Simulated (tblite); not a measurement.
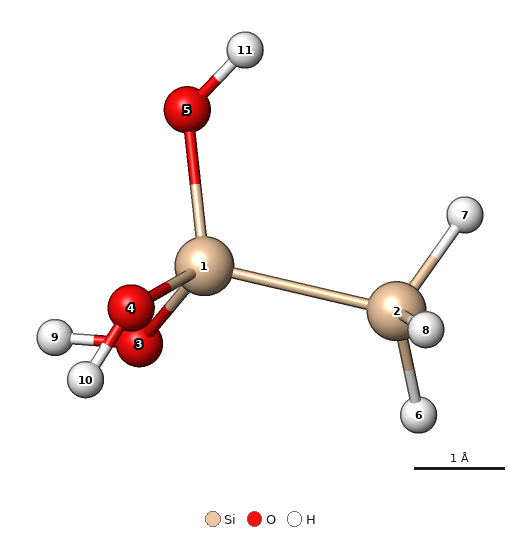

Figure 1. The structure as given in the input (ball-and-stick view, seen at a tilt; atoms are numbered from 1 in the order of the input). Bond lengths as drawn: H–O 0.96 to 0.98 Å, H–Si 1.40 to 1.43 Å, O–Si 1.77 to 1.78 Å and Si–Si 2.22 Å.

**Run report: Si$_{2}$H$_{6}$O$_{3}$, geometry relaxation**

The run: geometry relaxation of Si$_{2}$H$_{6}$O$_{3}$. Method and program: GFN2-xTB geometry optimisation, gas phase (tblite 0.8.0).

Input file:
```
{"job": {"kind": "relax", "xc": "GFN2-xTB", "basis": "xTB"}, "charge": 0, "multiplicity": 1}
Si    -0.485534     0.203058    -1.820723
Si     0.317768     0.320864     0.245155
O     -1.966133     1.167834    -1.937685
O      0.721200     0.832561    -2.971204
O     -0.839862    -1.494330    -2.230937
H     -0.255281     1.414311     0.900160
H      0.000809    -0.884944     0.939156
H      1.728286     0.488405     0.170511
H     -2.501306     1.262529    -2.758071
H      0.725292     1.717164    -3.352184
H     -0.392771    -2.264110    -1.828446
```

The first line tells a small driver script what to run in tblite; the rest is the geometry in Å.

Hardware: 1 CPU thread, shared host.

Run as:
```bash
OMP_NUM_THREADS=1 python <driver script> task.json out
```

Output:
```
step      E/eV     max force
  0    -511.81171    3.548
  1    -512.23094    1.931
  2    -512.61026    1.632
  3    -512.65583    0.830
  4    -512.71752    0.705
  5    -512.75794    0.779
  6    -512.79653    0.587
  7    -512.81842    0.546
  8    -512.83608    0.459
  9    -512.84910    0.341
 10    -512.85580    0.210
 11    -512.86056    0.215
 12    -512.86589    0.223
 13    -512.87306    0.410
 14    -512.88142    0.441
 15    -512.88777    0.248
 16    -512.89105    0.162
 17    -512.89385    0.150
 18    -512.89953    0.361
 19    -512.90650    0.463
 20    -512.91225    0.350
 21    -512.91609    0.228
 22    -512.91741    0.342
 23    -512.92092    0.188
 24    -512.92478    0.244
 25    -512.93037    0.411
 26    -512.93562    0.180
 27    -512.93918    0.488
 28    -512.94260    0.129
 29    -512.94536    0.130
 30    -512.95098    0.343
 31    -512.95414    0.186
 32    -512.95605    0.123
 33    -512.95691    0.067
 34    -512.95746    0.076
 35    -512.95909    0.125
 36    -512.96074    0.119
 37    -512.96198    0.092
 38    -512.96247    0.079
 39    -512.96282    0.064
 40    -512.96317    0.057
 41    -512.96400    0.054
 42    -512.96434    0.047
 43    -512.96457    0.045
 44    -512.96476    0.043
 45    -512.96507    0.050
 46    -512.96548    0.056
 47    -512.96582    0.045
 48    -512.96599    0.033
 49    -512.96606    0.033
 50    -512.96616    0.030
 51    -512.96637    0.035
 52    -512.96666    0.049
 53    -512.96686    0.031
 54    -512.96692    0.014
 55    -512.96693    0.009
 56    -512.96694    0.009
 57    -512.96695    0.011
 58    -512.96698    0.012
 59    -512.96700    0.009
 60    -512.96701    0.006
```

Trajectory as extended XYZ (Å, eV, eV/Å), 20 of the 31 frames kept, from step=0 to step=60:
```
11
Properties=species:S:1:pos:R:3:forces:R:3 step=0 energy=-511.81171
Si   -0.4855    0.2031   -1.8207   -1.2740  -0.1960  -3.3060
Si    0.3178    0.3209    0.2452    0.0550  -0.3700  -0.4320
O    -1.9661    1.1678   -1.9377    1.6510  -1.3450  -0.7700
O     0.7212    0.8326   -2.9712   -1.6610  -0.8390   1.2900
O    -0.8399   -1.4943   -2.2309    0.6140   1.8510   0.5640
H    -0.2553    1.4143    0.9002   -0.5490   1.2070   0.9360
H     0.0008   -0.8849    0.9392   -0.0800  -0.7120   0.5950
H     1.7283    0.4884    0.1705    0.9840   0.0730   0.1540
H    -2.5013    1.2625   -2.7581    0.8850  -0.3680   0.9590
H     0.7253    1.7172   -3.3522   -0.3290  -0.4830   0.3910
H    -0.3928   -2.2641   -1.8284   -0.2960   1.1820  -0.3820
11
Properties=species:S:1:pos:R:3:forces:R:3 step=4 energy=-512.71752
Si   -0.5043    0.1864   -1.9050   -0.2120   0.0970  -0.2320
Si    0.2948    0.3241    0.1959    0.1420   0.0770   0.4830
O    -1.8733    1.0864   -1.9808    0.3990  -0.2590   0.1950
O     0.6280    0.7871   -2.9353   -0.0990  -0.4870  -0.1290
O    -0.8248   -1.3912   -2.2347   -0.2420   0.5130  -0.4200
H    -0.2684    1.4553    0.9451    0.0850  -0.0750   0.0550
H     0.0048   -0.9098    0.9705    0.1030   0.2110  -0.0420
H     1.7667    0.4884    0.1878   -0.1880  -0.0400   0.1080
H    -2.4557    1.2347   -2.7188    0.0790  -0.2010  -0.1600
H     0.6917    1.6598   -3.3110   -0.2230  -0.0690   0.1630
H    -0.4071   -2.1578   -1.8580    0.1550   0.2340  -0.0200
11
Properties=species:S:1:pos:R:3:forces:R:3 step=6 energy=-512.79653
Si   -0.4875    0.1837   -1.8855   -0.2780   0.1160  -0.5040
Si    0.2910    0.3374    0.2080    0.2490  -0.1000   0.4640
O    -1.8469    1.0593   -1.9846   -0.2310   0.2750   0.2130
O     0.6085    0.7393   -2.9599    0.1970  -0.2350  -0.2780
O    -0.8466   -1.3522   -2.2821   -0.0800  -0.0740  -0.1530
H    -0.2591    1.4517    0.9597   -0.0490   0.1680   0.1760
H     0.0175   -0.8926    0.9741    0.0280   0.0540   0.0440
H     1.7540    0.4835    0.2045    0.0070   0.0150   0.0870
H    -2.4361    1.2086   -2.7207    0.1880  -0.2420  -0.0500
H     0.6602    1.6325   -3.2823   -0.0950   0.0000   0.1150
H    -0.4024   -2.0880   -1.8753    0.0630   0.0220  -0.1120
11
Properties=species:S:1:pos:R:3:forces:R:3 step=10 energy=-512.85580
Si   -0.4944    0.1925   -1.9041    0.0240  -0.0050   0.1890
Si    0.2983    0.3445    0.2359   -0.1010   0.0730  -0.1680
O    -1.8556    1.0837   -1.9569    0.0740   0.1070  -0.0420
O     0.6097    0.6857   -3.0143   -0.1930   0.0370  -0.0230
O    -0.8713   -1.3362   -2.3297   -0.0360   0.0370   0.0600
H    -0.2569    1.4696    0.9943    0.0470  -0.0370   0.0200
H     0.0274   -0.8852    0.9926   -0.0100  -0.0120   0.0710
H     1.7592    0.4845    0.2307    0.0460   0.0360   0.0700
H    -2.4034    1.1570   -2.7354    0.0230  -0.1160  -0.0060
H     0.6317    1.6084   -3.2478    0.1070   0.0060  -0.0160
H    -0.3923   -2.0411   -1.9096    0.0200  -0.1270  -0.1530
11
Properties=species:S:1:pos:R:3:forces:R:3 step=12 energy=-512.86589
Si   -0.4976    0.1946   -1.9002   -0.0470  -0.0030   0.0220
Si    0.2935    0.3496    0.2288    0.1010  -0.0260   0.1970
O    -1.8539    1.1011   -1.9530    0.1540  -0.0240  -0.0860
O     0.5955    0.6804   -3.0257   -0.1850   0.0180   0.0160
O    -0.8765   -1.3340   -2.3293   -0.0530   0.0780   0.0860
H    -0.2543    1.4731    1.0038    0.0620  -0.0900  -0.0470
H     0.0274   -0.8868    1.0028    0.0180   0.1630  -0.0680
H     1.7664    0.4884    0.2410   -0.1500   0.0190   0.0340
H    -2.3951    1.1372   -2.7389   -0.0160  -0.0740   0.0150
H     0.6369    1.6059   -3.2436    0.1040   0.0230  -0.0200
H    -0.3898   -2.0464   -1.9301    0.0130  -0.0830  -0.1500
11
Properties=species:S:1:pos:R:3:forces:R:3 step=16 energy=-512.89105
Si   -0.5036    0.1994   -1.8808    0.0740  -0.0020  -0.0380
Si    0.2994    0.3579    0.2453    0.0170  -0.0060   0.0130
O    -1.8308    1.1392   -1.9618   -0.0780  -0.0960  -0.0120
O     0.5321    0.6701   -3.0605    0.1340  -0.0150  -0.0330
O    -0.9048   -1.3210   -2.3117   -0.1270   0.0030   0.1000
H    -0.2380    1.4701    1.0241   -0.0360   0.0720   0.0270
H     0.0309   -0.8620    1.0191   -0.0220  -0.0390   0.0280
H     1.7598    0.5026    0.2750    0.0620   0.0240  -0.0090
H    -2.3769    1.0715   -2.7421   -0.0910   0.0210   0.0240
H     0.6676    1.5966   -3.2314    0.0470   0.0020   0.0190
H    -0.3833   -2.0610   -2.0195    0.0190   0.0350  -0.1170
11
Properties=species:S:1:pos:R:3:forces:R:3 step=18 energy=-512.89953
Si   -0.4984    0.2018   -1.8821    0.0560  -0.0010   0.1100
Si    0.3076    0.3582    0.2602   -0.1790   0.1510  -0.2740
O    -1.8303    1.1359   -1.9668   -0.0240  -0.0690   0.0480
O     0.5287    0.6653   -3.0752    0.1210  -0.0320   0.0250
O    -0.9293   -1.3168   -2.2934   -0.0590  -0.0010   0.0890
H    -0.2366    1.4763    1.0320   -0.0120   0.0260   0.0010
H     0.0299   -0.8548    1.0247   -0.0350  -0.1580   0.1100
H     1.7608    0.5098    0.2841    0.1820   0.0260   0.0070
H    -2.3832    1.0540   -2.7399   -0.1040   0.0110  -0.0040
H     0.6830    1.5929   -3.2248    0.0470  -0.0150   0.0080
H    -0.3798   -2.0591   -2.0630    0.0080   0.0620  -0.1190
11
Properties=species:S:1:pos:R:3:forces:R:3 step=22 energy=-512.91741
Si   -0.4883    0.2035   -1.8796   -0.0840   0.0810  -0.0700
Si    0.3059    0.3741    0.2568    0.1280  -0.0910   0.1410
O    -1.8329    1.1151   -1.9744   -0.0480   0.0770   0.0640
O     0.5405    0.6544   -3.0846    0.0220  -0.1160   0.1330
O    -0.9734   -1.3110   -2.2319   -0.1590   0.2210  -0.0600
H    -0.2361    1.4899    1.0408    0.0040  -0.0160  -0.0590
H     0.0239   -0.8537    1.0425    0.0470   0.1820  -0.1260
H     1.7799    0.5273    0.2992   -0.1690  -0.0140  -0.0160
H    -2.4146    1.0257   -2.7270   -0.0030  -0.0330   0.0480
H     0.7260    1.5799   -3.2138    0.0250  -0.0530   0.0100
H    -0.3784   -2.0419   -2.1722    0.2370  -0.2380  -0.0650
11
Properties=species:S:1:pos:R:3:forces:R:3 step=26 energy=-512.93562
Si   -0.5027    0.2158   -1.8694   -0.0360  -0.0940   0.0600
Si    0.3115    0.3842    0.2588   -0.0640   0.0660  -0.0480
O    -1.8454    1.1320   -1.9615    0.0170  -0.0190  -0.0620
O     0.5471    0.6183   -3.0687    0.0160   0.0450   0.0590
O    -0.9909   -1.3008   -2.2161    0.1010  -0.1250  -0.0460
H    -0.2300    1.4939    1.0389   -0.0500   0.1040   0.0100
H     0.0321   -0.8208    1.0396   -0.0290  -0.1320   0.0570
H     1.7675    0.5373    0.3152    0.1270   0.0230  -0.0470
H    -2.4255    0.9840   -2.7071   -0.0600   0.0420   0.0790
H     0.7553    1.5395   -3.1978    0.0500  -0.0700  -0.0210
H    -0.3663   -2.0201   -2.2762   -0.0740   0.1590  -0.0420
11
Properties=species:S:1:pos:R:3:forces:R:3 step=28 energy=-512.94260
Si   -0.5103    0.2164   -1.8656   -0.0030  -0.0690   0.0580
Si    0.3096    0.3929    0.2511    0.0130   0.0120   0.1280
O    -1.8562    1.1247   -1.9559    0.0920   0.0550  -0.0120
O     0.5711    0.6006   -3.0416   -0.0660  -0.0110   0.0010
O    -0.9950   -1.3007   -2.2011   -0.0420  -0.0510  -0.0840
H    -0.2337    1.5029    1.0304   -0.0380   0.1000   0.0110
H     0.0330   -0.8145    1.0366   -0.0160  -0.0690   0.0260
H     1.7703    0.5428    0.3126    0.0460   0.0240  -0.0580
H    -2.4499    0.9796   -2.6882   -0.1070   0.0090  -0.0050
H     0.7762    1.5170   -3.1938    0.0670   0.0120  -0.0200
H    -0.3626   -1.9983   -2.3286    0.0550  -0.0120  -0.0440
11
Properties=species:S:1:pos:R:3:forces:R:3 step=32 energy=-512.95605
Si   -0.5251    0.2045   -1.8417    0.0440   0.0320  -0.0250
Si    0.3123    0.4128    0.2754   -0.0410  -0.0210  -0.0220
O    -1.8533    1.1372   -1.9613   -0.0510  -0.0040  -0.0590
O     0.5711    0.5609   -3.0151    0.0010   0.0260  -0.0350
O    -1.0093   -1.3109   -2.2010    0.0220   0.0240  -0.0170
H    -0.2410    1.5416    1.0307    0.0240  -0.0080  -0.0120
H     0.0348   -0.8057    1.0465    0.0070   0.0030   0.0650
H     1.7790    0.5637    0.3114   -0.0570   0.0250  -0.0300
H    -2.4936    0.9442   -2.6466    0.0440   0.0350   0.1090
H     0.8315    1.4627   -3.1784   -0.0080  -0.0600   0.0450
H    -0.3538   -1.9476   -2.4642    0.0160  -0.0530  -0.0220
11
Properties=species:S:1:pos:R:3:forces:R:3 step=34 energy=-512.95746
Si   -0.5275    0.2047   -1.8381    0.0120   0.0020  -0.0440
Si    0.3097    0.4153    0.2775   -0.0350  -0.0300  -0.0080
O    -1.8526    1.1429   -1.9625    0.0560  -0.0080   0.0510
O     0.5678    0.5526   -3.0124    0.0160  -0.0400  -0.0430
O    -1.0076   -1.3108   -2.2061    0.0380  -0.0100  -0.0060
H    -0.2401    1.5471    1.0306    0.0170  -0.0080  -0.0080
H     0.0365   -0.8025    1.0520    0.0040   0.0120   0.0610
H     1.7759    0.5685    0.3105   -0.0490   0.0240  -0.0310
H    -2.4974    0.9372   -2.6352   -0.0590   0.0150   0.0030
H     0.8396    1.4493   -3.1725    0.0250   0.0420   0.0240
H    -0.3517   -1.9409   -2.4882   -0.0250  -0.0010   0.0020
11
Properties=species:S:1:pos:R:3:forces:R:3 step=38 energy=-512.96247
Si   -0.5229    0.2003   -1.8457   -0.0090  -0.0450  -0.0120
Si    0.2914    0.4084    0.2810    0.0080   0.0130  -0.0270
O    -1.8433    1.1459   -1.9612   -0.0090  -0.0090   0.0130
O     0.5762    0.5378   -3.0197    0.0020   0.0280  -0.0020
O    -0.9953   -1.3171   -2.2102   -0.0020  -0.0710  -0.0340
H    -0.2358    1.5589    1.0221   -0.0300  -0.0220  -0.0040
H     0.0382   -0.7954    1.0876    0.0000   0.0530  -0.0010
H     1.7533    0.5898    0.2889    0.0080  -0.0130  -0.0030
H    -2.5305    0.9414   -2.5930    0.0440   0.0020   0.0360
H     0.8733    1.4316   -3.1533    0.0230   0.0100   0.0090
H    -0.3522   -1.9383   -2.5407   -0.0360   0.0530   0.0260
11
Properties=species:S:1:pos:R:3:forces:R:3 step=42 energy=-512.96434
Si   -0.5241    0.1898   -1.8503    0.0170   0.0210   0.0120
Si    0.2891    0.4118    0.2741    0.0140   0.0080   0.0030
O    -1.8386    1.1442   -1.9515   -0.0100  -0.0180   0.0030
O     0.5781    0.5360   -3.0201   -0.0120   0.0160  -0.0060
O    -1.0033   -1.3252   -2.2185    0.0030   0.0340  -0.0200
H    -0.2433    1.5570    1.0185   -0.0260   0.0060  -0.0210
H     0.0391   -0.7789    1.0964   -0.0080  -0.0030   0.0070
H     1.7503    0.5918    0.2831    0.0210   0.0010  -0.0070
H    -2.5314    0.9401   -2.5762    0.0090   0.0100   0.0130
H     0.8877    1.4277   -3.1441   -0.0070  -0.0290   0.0260
H    -0.3512   -1.9307   -2.5556    0.0000  -0.0460  -0.0110
11
Properties=species:S:1:pos:R:3:forces:R:3 step=44 energy=-512.96476
Si   -0.5232    0.1869   -1.8510   -0.0040  -0.0010   0.0130
Si    0.2868    0.4126    0.2740    0.0170   0.0010   0.0120
O    -1.8351    1.1450   -1.9488    0.0070  -0.0140   0.0320
O     0.5758    0.5333   -3.0224   -0.0030  -0.0220  -0.0060
O    -1.0026   -1.3272   -2.2252    0.0050   0.0410  -0.0090
H    -0.2467    1.5594    1.0156   -0.0240   0.0060  -0.0260
H     0.0392   -0.7730    1.1054   -0.0060   0.0010  -0.0070
H     1.7476    0.5959    0.2782    0.0240   0.0000  -0.0010
H    -2.5347    0.9390   -2.5637   -0.0190   0.0030  -0.0170
H     0.8969    1.4212   -3.1362    0.0100   0.0210   0.0140
H    -0.3516   -1.9297   -2.5702   -0.0070  -0.0360  -0.0070
11
Properties=species:S:1:pos:R:3:forces:R:3 step=48 energy=-512.96599
Si   -0.5185    0.1829   -1.8525   -0.0050  -0.0070  -0.0040
Si    0.2926    0.4143    0.2711   -0.0080  -0.0050  -0.0030
O    -1.8346    1.1365   -1.9328    0.0000  -0.0070   0.0170
O     0.5737    0.5377   -3.0281    0.0000   0.0070   0.0030
O    -1.0011   -1.3261   -2.2374   -0.0140  -0.0090  -0.0040
H    -0.2643    1.5584    1.0000    0.0170   0.0170  -0.0220
H     0.0360   -0.7625    1.1115    0.0120  -0.0150  -0.0080
H     1.7550    0.5963    0.2712   -0.0110   0.0110   0.0220
H    -2.5339    0.9463   -2.5538    0.0040  -0.0010  -0.0070
H     0.9065    1.4241   -3.1218    0.0080   0.0040   0.0050
H    -0.3590   -1.9445   -2.5717   -0.0030   0.0060   0.0020
11
Properties=species:S:1:pos:R:3:forces:R:3 step=50 energy=-512.96616
Si   -0.5186    0.1832   -1.8527    0.0000  -0.0020   0.0010
Si    0.2940    0.4142    0.2701   -0.0070  -0.0070  -0.0020
O    -1.8366    1.1344   -1.9306   -0.0130  -0.0100  -0.0080
O     0.5745    0.5395   -3.0275   -0.0040   0.0290   0.0000
O    -1.0029   -1.3255   -2.2363   -0.0060  -0.0050  -0.0090
H    -0.2638    1.5581    0.9980    0.0170   0.0180  -0.0180
H     0.0365   -0.7645    1.1072    0.0100  -0.0160  -0.0020
H     1.7566    0.5949    0.2746   -0.0140   0.0120   0.0160
H    -2.5310    0.9471   -2.5590    0.0200   0.0060   0.0130
H     0.9036    1.4277   -3.1231   -0.0020  -0.0240   0.0090
H    -0.3598   -1.9457   -2.5650   -0.0020  -0.0020  -0.0010
11
Properties=species:S:1:pos:R:3:forces:R:3 step=54 energy=-512.96692
Si   -0.5181    0.1762   -1.8535   -0.0010  -0.0020   0.0000
Si    0.2926    0.4127    0.2684    0.0040   0.0000   0.0000
O    -1.8376    1.1258   -1.9142   -0.0040  -0.0020  -0.0070
O     0.5701    0.5421   -3.0294   -0.0020   0.0090  -0.0020
O    -1.0076   -1.3274   -2.2502    0.0050  -0.0020  -0.0010
H    -0.2649    1.5701    0.9753    0.0040  -0.0040   0.0030
H     0.0416   -0.7644    1.1103   -0.0010   0.0060   0.0020
H     1.7532    0.6041    0.2813    0.0030   0.0020   0.0030
H    -2.5285    0.9495   -2.5488   -0.0020   0.0070  -0.0030
H     0.9173    1.4249   -3.1071   -0.0040  -0.0110   0.0080
H    -0.3656   -1.9502   -2.5762   -0.0010  -0.0020  -0.0020
11
Properties=species:S:1:pos:R:3:forces:R:3 step=56 energy=-512.96694
Si   -0.5178    0.1757   -1.8536   -0.0030  -0.0020  -0.0020
Si    0.2926    0.4127    0.2685    0.0030   0.0000  -0.0020
O    -1.8370    1.1258   -1.9142   -0.0030  -0.0020  -0.0010
O     0.5692    0.5423   -3.0302   -0.0020  -0.0030   0.0000
O    -1.0072   -1.3277   -2.2510    0.0040  -0.0080  -0.0010
H    -0.2654    1.5700    0.9751    0.0040  -0.0020   0.0030
H     0.0414   -0.7632    1.1117    0.0000   0.0040   0.0000
H     1.7532    0.6046    0.2806    0.0030   0.0020   0.0040
H    -2.5290    0.9498   -2.5476   -0.0040   0.0050  -0.0060
H     0.9184    1.4242   -3.1057    0.0010   0.0020   0.0050
H    -0.3659   -1.9508   -2.5778   -0.0030   0.0030  -0.0010
11
Properties=species:S:1:pos:R:3:forces:R:3 step=60 energy=-512.96701
Si   -0.5194    0.1744   -1.8540   -0.0010   0.0010   0.0020
Si    0.2944    0.4132    0.2675   -0.0020   0.0020   0.0000
O    -1.8392    1.1238   -1.9145   -0.0010  -0.0020   0.0030
O     0.5672    0.5421   -3.0307   -0.0010  -0.0020   0.0010
O    -1.0072   -1.3296   -2.2512    0.0020  -0.0030   0.0010
H    -0.2629    1.5701    0.9750    0.0000   0.0030   0.0000
H     0.0418   -0.7610    1.1124    0.0010  -0.0020   0.0000
H     1.7550    0.6067    0.2839   -0.0020  -0.0020  -0.0050
H    -2.5305    0.9519   -2.5499    0.0030   0.0020  -0.0030
H     0.9200    1.4230   -3.1009    0.0010   0.0020   0.0020
H    -0.3665   -1.9512   -2.5820   -0.0010   0.0030   0.0000
```

Key numbers:

- outcome: converged
- total energy: −512.9670 eV
- wall time: 1.9 s
- peak memory: 0.18 GiB

Hardware: one thread of Intel Xeon Platinum 8259CL. The machine was shared with other jobs.
